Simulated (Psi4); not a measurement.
# C2H4AlCl (SMILES C=[CH][AlH][Cl]): DSD-PBEP86/def2-SVP (density fitting for correlation)

What is the vertical singlet–triplet gap of C2H4AlCl at DSD-PBEP86/def2-SVP (density fitting for correlation)? 

The calculation is run with Psi4 1.11.

## (1) The structure to begin with

The species is C2H4AlCl (8 atoms), meant as a singlet with charge 0. SMILES: `C=[CH][AlH][Cl]`. The shape is that of a PBE0-D4/def2-TZVP optimisation. This is one conformer, not always the lowest.

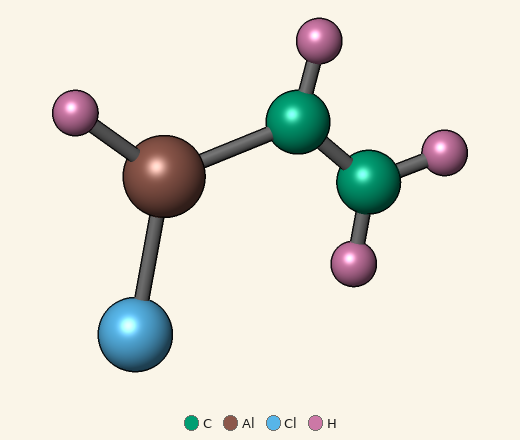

Viewed from a chosen angle; carbon teal, aluminium brown, chlorine blue, hydrogen pink.

## (2) A single-point energy at DSD-PBEP86/def2-SVP (density fitting for correlation)

Contents of c2h4alcl.dat:

```
memory 2.2 GB

molecule molecule1 {
  0 1
  C
  C 1 R2
  Al 2 R3 1 A3
  Cl 3 R4 2 A4 1 D4
  H 1 R5 2 A5 3 D5
  H 1 R6 5 A6 2 D6
  H 2 R7 1 A7 5 D7
  H 3 R8 2 A8 7 D8

  R2 = 1.335391
  R3 = 1.929179
  A3 = 121.50092
  R4 = 2.103972
  A4 = 116.62629
  D4 = -0.21914
  R5 = 1.087544
  A5 = 121.76356
  D5 = 0.05819
  R6 = 1.088312
  A6 = 115.64023
  D6 = -179.99258
  R7 = 1.09028
  A7 = 117.06255
  D7 = -179.99359
  R8 = 1.576397
  A8 = 125.72749
  D8 = -0.18719
  units angstrom
  symmetry c1
  no_reorient
  no_com
}

set puream true
set e_convergence 1e-09
set d_convergence 1e-08
set scf_type pk
set dft_radial_points 99
set dft_spherical_points 590
set num_frozen_docc 12

energy("dsd-pbep86/def2-SVP")
print_variables()
```

Launch:

```sh
$ psi4 -i c2h4alcl.dat -o c2h4alcl.out -n 1
```

c2h4alcl.out:

```text
[...]
  Running in c1 symmetry.
[...]
  Nuclear repulsion =  172.957677669558706
[...]
  Multiplicity = 1
[...]
  Nalpha       = 23
  Nbeta        = 23
[...]
    Number of basis functions: 84
[...]
   @RKS iter   1:  -779.86461438525578   -7.12176e-01   4.91438e-03 ADIIS/DIIS
[...]
   @RKS iter  11:  -779.96499149838905   -4.66116e-12   6.23172e-09 DIIS
[...]
    Orbital Energies [Eh]
    ---------------------
    Doubly Occupied:
       1A   -103.619671     2A    -57.623916     3A    -10.887011
       4A    -10.854941     5A    -10.157095     6A     -7.727870
       7A     -7.725475     8A     -7.725118     9A     -4.651024
      10A     -3.050178    11A     -3.047137    12A     -3.044497
      13A     -0.978937    14A     -0.937068    15A     -0.705919
      16A     -0.586269    17A     -0.535082    18A     -0.500230
      19A     -0.434713    20A     -0.419046    21A     -0.416115
      22A     -0.379432    23A     -0.361218
[...]
  @RKS Final Energy:  -779.96499149838905
   => Energetics <=
    Nuclear Repulsion Energy =            172.9576776695587057
    One-Electron Energy =               -1421.1580669787274473
    Two-Electron Energy =                 485.0522281109629148
    DFT Exchange-Correlation Energy =     -16.8168303001832271
    Empirical Dispersion Energy =           0.0000000000000000
    VV10 Nonlocal Energy =                  0.0000000000000000
    Total Energy =                       -779.9649914983890540
[...]
 Multipole Moments:
 ------------------------------------------------------------------------------------
     Multipole            Electronic (a.u.)      Nuclear  (a.u.)        Total (a.u.)
 ------------------------------------------------------------------------------------
 L = 1.  Multiply by 2.5417464519 to convert [e a0] to [Debye]
 Dipole X            :         -0.0156953            0.0175329            0.0018376
 Dipole Y            :         -6.6838575            7.4197159            0.7358584
 Dipole Z            :          1.6824480           -1.6913436           -0.0088956
 Magnitude           :                                                    0.7359145
[...]
```

It took 20 s on 1 thread of AMD EPYC 7R43 (Zen 3), shared host; peak memory 1.1 GiB.

## (3) The triplet at the same level

Contents of input.in:

```
memory 2.2 GB

molecule {
  0 3
  C
  C 1 1.335391
  Al 2 1.929179 1 121.50092
  Cl 3 2.103972 2 116.62629 1 -0.21914
  H 1 1.087544 2 121.76356 3 0.05819
  H 1 1.088312 5 115.64023 2 -179.99258
  H 2 1.09028 1 117.06255 5 -179.99359
  H 3 1.576397 2 125.72749 7 -0.18719
  symmetry c1
}

set basis def2-SVP
set reference uks
set puream true
set e_convergence 1e-09
set d_convergence 1e-08
set scf_type pk
set dft_radial_points 99
set dft_spherical_points 590
set num_frozen_docc 12
set maxiter 100

E, wfn = energy("dsd-pbep86", return_wfn=True)
```

Launch:

```sh
$ psi4 -n 1 input.in input.out
```

input.out:

```text
[...]
  Running in c1 symmetry.
[...]
  Nuclear repulsion =  172.957677669558706
[...]
  Multiplicity = 3
[...]
  Nalpha       = 24
  Nbeta        = 22
[...]
    Number of basis functions: 84
[...]
   @UKS iter   1:  -779.49185095801442   -3.39412e-01   7.03824e-03 DIIS/ADIIS
[...]
   @UKS iter  17:  -779.83676188958555   -1.53477e-11   5.52120e-09 DIIS
[...]
   @S^2 Observed:                2.010692417E+00
[...]
    Orbital Energies [Eh]
    ---------------------
    Alpha Occupied:
       1A   -103.617178     2A    -57.614831     3A    -10.885052
       4A    -10.880787     5A    -10.154590     6A     -7.725296
       7A     -7.723162     8A     -7.722607     9A     -4.642512
      10A     -3.042749    11A     -3.038691    12A     -3.036070
      13A     -0.997242    14A     -0.974802    15A     -0.740384
      16A     -0.605106    17A     -0.553382    18A     -0.503030
      19A     -0.484698    20A     -0.432104    21A     -0.421358
      22A     -0.416156    23A     -0.386185    24A     -0.223792
    Alpha Virtual:
      25A      0.041036    26A      0.077799    27A      0.116287
[...]
  @UKS Final Energy:  -779.83676188958555
   => Energetics <=
    Nuclear Repulsion Energy =            172.9576776695587057
    One-Electron Energy =               -1420.9298720724000304
    Two-Electron Energy =                 484.9654558947928535
    DFT Exchange-Correlation Energy =     -16.8300233815370994
    Empirical Dispersion Energy =           0.0000000000000000
    VV10 Nonlocal Energy =                  0.0000000000000000
    Total Energy =                       -779.8367618895855458
[...]
 Multipole Moments:
 ------------------------------------------------------------------------------------
     Multipole            Electronic (a.u.)      Nuclear  (a.u.)        Total (a.u.)
 ------------------------------------------------------------------------------------
 L = 1.  Multiply by 2.5417464519 to convert [e a0] to [Debye]
 Dipole X            :         -0.0156191            0.0175329            0.0019137
 Dipole Y            :         -6.4648715            7.4197159            0.9548445
 Dipole Z            :          1.6012024           -1.6913436           -0.0901412
 Magnitude           :                                                    0.9590918
[...]
```

Wall time 38 s (1 thread of AMD EPYC 7R43 (Zen 3), shared host); peak memory 1.2 GiB.

## (4) Outcome

At DSD-PBEP86/def2-SVP (density fitting for correlation), 12 core orbitals frozen:

| quantity | value |
| --- | --- |
| singlet: total energy | -780.20803 Eh |
| singlet: HOMO energy (SCF part's orbitals) | -9.83 eV |
| singlet: LUMO energy (SCF part's orbitals) | 0.26 eV |
| singlet: HOMO–LUMO gap (SCF part's orbitals) | 10.09 eV |
| triplet: total energy | -780.05606 Eh |
| triplet: HOMO energy (SCF part's orbitals) (highest over α and β) | -6.09 eV |
| triplet: LUMO energy (SCF part's orbitals) (lowest over α and β) | -2.00 eV |
| triplet: ⟨S²⟩ | 2.011 |
| vertical energy of the triplet above the singlet | 4.135 eV |

In words: At this shape the triplet lies 4.14 eV (95 kcal/mol) above the singlet.
